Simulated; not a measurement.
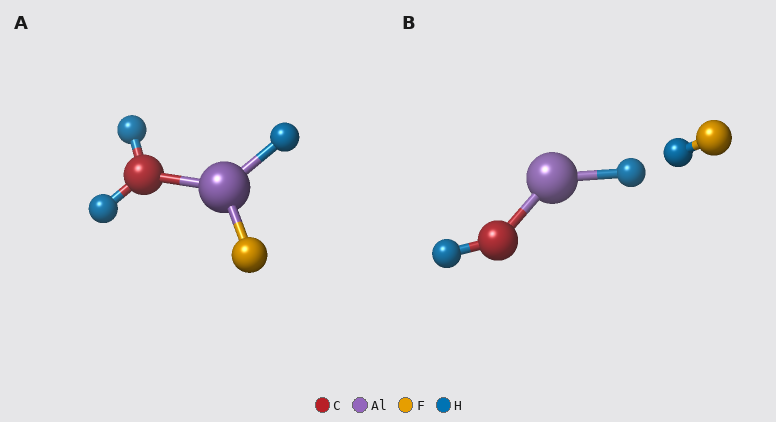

2 stationary structures of one formula. The species has charge −1 and is a spin singlet. Geometries: PBE0-D4/def2-TZVPD. Electronic energies: ωB97M-V/def2-TZVPPD, without zero-point energy. No frequency run is at hand to confirm each as a minimum.

### Which structure is the most stable?

A is lowest (Cs); B lies 108.8 kcal/mol above it (C1).

Of two timed runs behind this (wB97M-V/def2-TZVPPD; inputs of 6 atoms), the shorter took 6 s of wall time and the longer 6.5 s, on 2 threads of Arm Neoverse V2. The hosts were shared, so the times are rough. The program was a development build.
